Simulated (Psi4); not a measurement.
## Single-point calculation of CHF₂NSn

The run: single-point calculation of CHF₂NSn, SMILES N#[C][SnH]([F])[F]. Method and program: MP2/def2-SVPD, RHF, core potentials def2 (Psi4 1.11).

The geometry comes from this level: PBE0-D4/def2-TZVP.

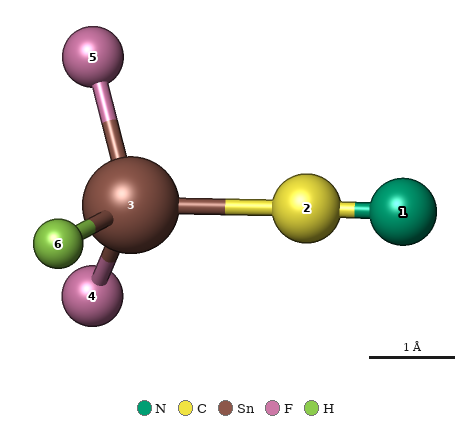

Fig. 1: The input geometry (ball-and-stick view, seen at a tilt; atoms are numbered from 1 in the order of the input). Sticks mark near contacts. Bond lengths as drawn: C–N 1.15 Å, C–Sn 2.09 Å, F–Sn 1.89 Å and H–Sn 1.68 Å.

Input (run.py)
```python
import psi4

psi4.set_memory(1600000000)
psi4.set_num_threads(1)
psi4.core.set_output_file('psi4.out', False)

molecule = psi4.geometry("""
N      1.749900    -1.692900     1.079000
C      0.993500    -0.960700     0.612800
Sn    -0.387000     0.413600    -0.138000
F     -1.772300    -0.624100    -0.906800
F      0.465700     1.237100    -1.615000
H     -1.007700     1.563100     0.921900
units angstrom
symmetry c1
""")

psi4.set_options({
    'basis': 'def2-SVPD',
    'scf_type': 'df',
    'num_frozen_docc': 8,
    'guess': 'sadno',
})

energy_value = psi4.energy('mp2', molecule=molecule)
print(f'mp2 energy: {energy_value:.10f} Eh')
for k, v in sorted(psi4.core.scalar_variables().items()):
    print(f'{k:45s} {v:18.10f}')
```

Run on 1 thread of Intel Xeon @ 2.50GHz (Skylake/Cascade Lake), 16 GiB of memory available, shared host.

Launched with:
```bash
python run.py
```

Output
```
=> Loading Basis Set <=

    Name: DEF2-SVPD
    Role: ORBITAL
    Keyword: BASIS

    !!!  WARNING: ECP capability is in beta. Please check occupations closely.  !!!

         ---------------------------------------------------------
                                   SCF
                              RHF Reference
                        1 Threads,   1525 MiB Core
         ---------------------------------------------------------

  ==> Geometry <==

    Molecular point group: c1
    Full point group: C1

    Geometry (in Angstrom), charge = 0, multiplicity = 1:

       Center              X                  Y                   Z               Mass
    ------------   -----------------  -----------------  -----------------  -----------------
         N            1.943589306703    -1.842046681794     1.301079210577    14.003074004430
         C            1.187189306703    -1.109846681794     0.834879210577    12.000000000000
         SN          -0.193310693297     0.264453318206     0.084079210577   119.902201630000
         F           -1.578610693297    -0.773246681794    -0.684720789423    18.998403162730
         F            0.659389306703     1.087953318206    -1.392920789423    18.998403162730
         H           -0.814010693297     1.413953318206     1.143979210577     1.007825032230

  Running in c1 symmetry.

  Rotational constants: A =      0.14641  B =      0.07271  C =      0.05869 [cm^-1]
  Rotational constants: A =   4389.31565  B =   2179.66126  C =   1759.55763 [MHz]
  Nuclear repulsion =  248.833081164546002

  Charge       = 0
  Multiplicity = 1
  Electrons    = 54
  Nalpha       = 27
  Nbeta        = 27

  ==> Algorithm <==

  SCF Algorithm Type is DF.
  DIIS enabled.
  MOM disabled.
  Fractional occupation disabled.
  Guess Type is SADNO.
  Energy threshold   = 1.00e-08
  Density threshold  = 1.00e-08
  Integral threshold = 1.00e-12

  ==> Primary Basis <==

  Basis Set: DEF2-SVPD
    Blend: DEF2-SVPD
    Number of shells: 50
    Number of basis functions: 126
    Number of Cartesian functions: 137
    Spherical Harmonics?: true
    Max angular momentum: 2

  Core potential: DEF2-SVPD
    Number of shells: 4
    Number of ECP primitives: 18
    Number of ECP core electrons: 28
    Max angular momentum: 3

   => Loading Basis Set <=

    Name: (DEF2-SVPD AUX)
    Role: JKFIT
    Keyword: DF_BASIS_SCF

  ==> Integral Setup <==

  DFHelper Memory: AOs need 0.069 GiB; user supplied 1.118 GiB.
  SCF_SUBTYPE=INCORE selected. In-core MEM_DF algorithm will be used.
  Using in-core AOs.

  ==> MemDFJK: Density-Fitted J/K Matrices <==

    J tasked:                   Yes
    K tasked:                   Yes
    wK tasked:                   No
    Memory [MiB]:              1144
    Algorithm:                 Core
    Schwarz Cutoff:           1E-12
    Mask sparsity (%):       2.5573
    Fitting Condition:        1E-10

   => Auxiliary Basis Set <=

  Basis Set: (DEF2-SVPD AUX)
    Blend: DEF2-UNIVERSAL-JKFIT
    Number of shells: 152
    Number of basis functions: 542
    Number of Cartesian functions: 697
    Spherical Harmonics?: true
    Max angular momentum: 5

  Minimum eigenvalue in the overlap matrix is 3.4204062123E-04.
  Reciprocal condition number of the overlap matrix is 5.0245421007E-05.
    Using symmetric orthogonalization.

  ==> Pre-Iterations <==

   -------------------------------------------------------
    Irrep   Nso     Nmo     Nalpha   Nbeta   Ndocc  Nsocc
   -------------------------------------------------------
     A        126     126      27      27      27       0
   -------------------------------------------------------
    Total     126     126      27      27      27       0
   -------------------------------------------------------

  ==> Iterations <==

                           Total Energy        Delta E     RMS |[F,P]|

   @DF-RHF iter   1:  -504.05209952281729   -5.04052e+02   1.43922e-02 DIIS/ADIIS
   @DF-RHF iter   2:  -504.83453742505878   -7.82438e-01   4.04093e-03 DIIS/ADIIS
   @DF-RHF iter   3:  -504.91265369933217   -7.81163e-02   2.01286e-03 DIIS/ADIIS
   @DF-RHF iter   4:  -504.93635739013911   -2.37037e-02   4.00971e-04 DIIS/ADIIS
   @DF-RHF iter   5:  -504.93755903879332   -1.20165e-03   1.28689e-04 DIIS/ADIIS
   @DF-RHF iter   6:  -504.93769322396884   -1.34185e-04   4.01720e-05 DIIS
   @DF-RHF iter   7:  -504.93771510485681   -2.18809e-05   1.09460e-05 DIIS
   @DF-RHF iter   8:  -504.93771749846422   -2.39361e-06   2.97032e-06 DIIS
   @DF-RHF iter   9:  -504.93771768784052   -1.89376e-07   7.83326e-07 DIIS
   @DF-RHF iter  10:  -504.93771770684782   -1.90073e-08   2.96182e-07 DIIS
   @DF-RHF iter  11:  -504.93771771053923   -3.69141e-09   1.44005e-07 DIIS
   @DF-RHF iter  12:  -504.93771771150057   -9.61336e-10   7.61747e-08 DIIS
   @DF-RHF iter  13:  -504.93771771172840   -2.27828e-10   2.95867e-08 DIIS
   @DF-RHF iter  14:  -504.93771771176819   -3.97904e-11   9.88292e-09 DIIS
  Energy and wave function converged.

  ==> Post-Iterations <==

    Orbital Energies [Eh]
    ---------------------

    Doubly Occupied:

       1A    -26.288678     2A    -26.288664     3A    -15.620921
       4A    -11.297994     5A     -5.978443     6A     -4.170407
       7A     -4.170082     8A     -4.167548     9A     -1.564372
      10A     -1.555640    11A     -1.439497    12A     -1.434176
      13A     -1.433293    14A     -1.424910    15A     -1.406266
      16A     -1.239597    17A     -0.795713    18A     -0.687094
      19A     -0.665672    20A     -0.664488    21A     -0.645928
      22A     -0.641029    23A     -0.633842    24A     -0.587788
      25A     -0.551699    26A     -0.513489    27A     -0.511512

    Virtual:

      28A      0.043127    29A      0.049970    30A      0.065122
      31A      0.073616    32A      0.113597    33A      0.133166
      34A      0.151104    35A      0.155202    36A      0.161284
      37A      0.192854    38A      0.193173    39A      0.195351
      40A      0.228731    41A      0.256621    42A      0.281093
      43A      0.295407    44A      0.302444    45A      0.315519
      46A      0.323115    47A      0.330718    48A      0.342564
      49A      0.357464    50A      0.368149    51A      0.368185
      52A      0.408070    53A      0.411344    54A      0.433745
      55A      0.459665    56A      0.470788    57A      0.491287
      58A      0.502732    59A      0.540453    60A      0.563637
      61A      0.567321    62A      0.591731    63A      0.596716
      64A      0.667732    65A      0.682018    66A      0.687426
      67A      0.746366    68A      0.750105    69A      0.760781
      70A      0.769914    71A      0.789691    72A      0.815721
      73A      0.852272    74A      0.865629    75A      0.873524
      76A      0.929829    77A      0.937913    78A      0.986943
      79A      0.989908    80A      1.016043    81A      1.027182
      82A      1.037461    83A      1.044816    84A      1.080867
      85A      1.157014    86A      1.174550    87A      1.330764
      88A      1.394059    89A      1.499477    90A      1.503127
      91A      1.673069    92A      1.718637    93A      1.737386
      94A      1.781849    95A      1.842870    96A      1.950867
      97A      1.960891    98A      2.039201    99A      2.049159
     100A      2.068873   101A      2.093709   102A      2.142525
     103A      2.159923   104A      2.166988   105A      2.266138
     106A      2.348728   107A      2.753222   108A      2.756816
     109A      2.936079   110A      3.231302   111A      3.232286
     112A      3.708076   113A      3.718475   114A      3.722335
     115A      3.735328   116A      3.741742   117A      3.757917
     118A      3.776801   119A      3.784244   120A      3.786471
     121A      3.844986   122A      3.863290   123A     16.333642
     124A     16.415197   125A     16.832038   126A     53.007723

    Final Occupation by Irrep:
              A
    DOCC [    27 ]
    NA   [    27 ]
    NB   [    27 ]

  @DF-RHF Final Energy:  -504.93771771176819

   => Energetics <=

    Nuclear Repulsion Energy =            248.8330811645460017
    One-Electron Energy =               -1274.7841153595136348
    Two-Electron Energy =                 521.0133164831994463
    Total Energy =                       -504.9377177117681867

Computation Completed

Properties will be evaluated at   0.000000,   0.000000,   0.000000 [a0]

Properties computed using the SCF density matrix

 Multipole Moments:

 ------------------------------------------------------------------------------------
     Multipole            Electronic (a.u.)      Nuclear  (a.u.)        Total (a.u.)
 ------------------------------------------------------------------------------------

 L = 1.  Multiply by 2.5417464519 to convert [e a0] to [Debye]
 Dipole X            :        -14.6242656           13.9620951           -0.6621704
 Dipole Y            :         19.0512014          -17.9318395            1.1193619
 Dipole Z            :          3.8499081           -3.0013058            0.8486023
 Magnitude           :                                                    1.5529219

 ------------------------------------------------------------------------------------

	total time  =          3 seconds =       0.05 minutes

  //>>>>>>>>>>>>>>>>>>>>>>>>>>>>>>>>>>>//
  //               DFMP2               //
  //<<<<<<<<<<<<<<<<<<<<<<<<<<<<<<<<<<<//

   => Loading Basis Set <=

    Name: (DEF2-SVPD AUX)
    Role: RIFIT
    Keyword: DF_BASIS_MP2

	 --------------------------------------------------------
	                          DF-MP2
	      2nd-Order Density-Fitted Moller-Plesset Theory
	              RMP2 Wavefunction,   1 Threads

	 --------------------------------------------------------

   => Auxiliary Basis Set <=

  Basis Set: (DEF2-SVPD AUX)
    Blend: DEF2-SVPD-RI
    Number of shells: 123
    Number of basis functions: 409
    Number of Cartesian functions: 490
    Spherical Harmonics?: true
    Max angular momentum: 4

	 --------------------------------------------------------
	                 NBF =   126, NAUX =   409
	 --------------------------------------------------------
	   CLASS    FOCC     OCC    AOCC    AVIR     VIR    FVIR
	   PAIRS       8      27      19      99      99       0
	 --------------------------------------------------------

	-----------------------------------------------------------
	 ==================> DF-MP2 Energies <====================
	-----------------------------------------------------------
	 Reference Energy          =    -504.9377177117681867 [Eh]
	 Singles Energy            =      -0.0000000000000000 [Eh]
	 Same-Spin Energy          =      -0.2191566442545560 [Eh]
	 Opposite-Spin Energy      =      -0.5830037893161069 [Eh]
	 Correlation Energy        =      -0.8021604335706628 [Eh]
	 Total Energy              =    -505.7398781453388779 [Eh]
	-----------------------------------------------------------
	 ================> DF-SCS-MP2 Energies <==================
	-----------------------------------------------------------
	 SCS Same-Spin Scale       =       0.3333333333333333 [-]
	 SCS Opposite-Spin Scale   =       1.2000000000000000 [-]
	 SCS Same-Spin Energy      =      -0.0730522147515187 [Eh]
	 SCS Opposite-Spin Energy  =      -0.6996045471793282 [Eh]
	 SCS Correlation Energy    =      -0.7726567619308469 [Eh]
	 SCS Total Energy          =    -505.7103744736990620 [Eh]
	-----------------------------------------------------------

	total time  =          0 seconds =       0.00 minutes
```

Standard output
```
mp2 energy: -505.7398781453 Eh
CURRENT CORRELATION ENERGY                         -0.8021604336
CURRENT ENERGY                                   -505.7398781453
CURRENT REFERENCE ENERGY                         -504.9377177118
CUSTOM SCS-MP2 CORRELATION ENERGY                  -0.7726567619
CUSTOM SCS-MP2 TOTAL ENERGY                      -505.7103744737
DD SOLVATION ENERGY                                 0.0000000000
HF KINETIC ENERGY                                 373.7124045432
HF POTENTIAL ENERGY                              -878.6501222549
HF TOTAL ENERGY                                  -504.9377177118
HF VIRIAL RATIO                                     2.3511398379
MP2 CORRELATION ENERGY                             -0.8021604336
MP2 DOUBLES ENERGY                                 -0.8021604336
MP2 OPPOSITE-SPIN CORRELATION ENERGY               -0.5830037893
MP2 SAME-SPIN CORRELATION ENERGY                   -0.2191566443
MP2 SINGLES ENERGY                                 -0.0000000000
MP2 TOTAL ENERGY                                 -505.7398781453
NUCLEAR REPULSION ENERGY                          248.8330811645
ONE-ELECTRON ENERGY                             -1274.7841153595
PCM POLARIZATION ENERGY                             0.0000000000
PE ENERGY                                           0.0000000000
SCF ITERATION ENERGY                             -504.9377177118
SCF ITERATIONS                                     14.0000000000
SCF TOTAL ENERGY                                 -504.9377177118
SCS-MP2 CORRELATION ENERGY                         -0.7726567619
SCS-MP2 TOTAL ENERGY                             -505.7103744737
TWO-ELECTRON ENERGY                               521.0133164832
```

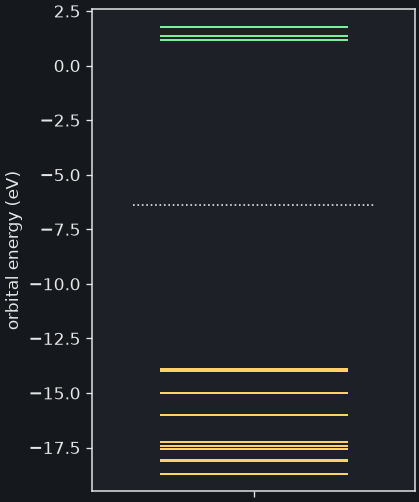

Fig. 2: Orbital energies near the frontier (SCF reference); the dotted line parts filled from empty levels, and levels within 0.02 eV of each other stand side by side. Highest filled −13.92 eV, lowest empty 1.17 eV, 15.09 eV apart.

Summary

- outcome: converged
- total energy: −505.739878 hartree
- SCF energy: −504.937718 hartree
- MP2 energy: −505.739878 hartree
- correlation energy: −0.802160 hartree
- basis functions: 126
- HOMO of the SCF reference: −13.92 eV
- LUMO of the SCF reference: 1.17 eV
- wall time: 4.8 s
- peak memory: 0.26 GiB
